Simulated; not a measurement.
# Band structure of puckered SnTe monolayer in an electric field

Puckered SnTe monolayer, with a = 4.673 Å and b = 4.549 Å in the plane. A PBE calculation by the program (a plane-wave cutoff of 420 eV and 10 × 10 × 1 k-points). The field stands at right angles to the layer. Each panel has its zero at its own valence-band top.

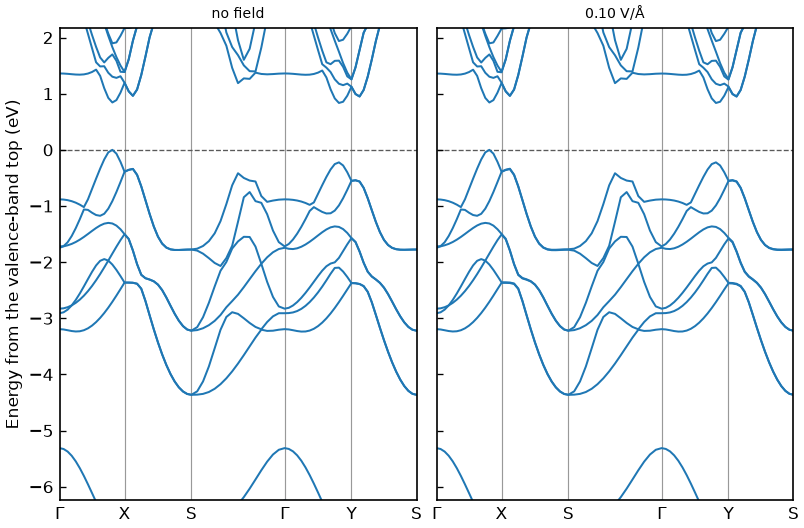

| field | gap on the path (eV) | smallest vertical gap (eV) | valence top | conduction bottom |
| --- | --- | --- | --- | --- |
| no field | 0.84 | 0.84 | between X and Γ (about 19 % of the way from X) | between Y and Γ (about 19 % of the way from Y) |
| 0.10 V/Å | 0.83 | 0.84 | between X and Γ (about 19 % of the way from X) | between Y and Γ (about 19 % of the way from Y) |

The gap on this path changes by less than 0.01 eV. Spin–orbit coupling is left out.

What the underlying runs cost (PBE-D3(BJ), SnTe, 4 atoms, k-mesh 10×10×1, cutoff 420 eV), all on 2 threads of Arm Neoverse V2, shared host:

| run | wall time |
| --- | --- |
| SCF, bands and DOS | 52 s |
| SCF and bands | 52 s |
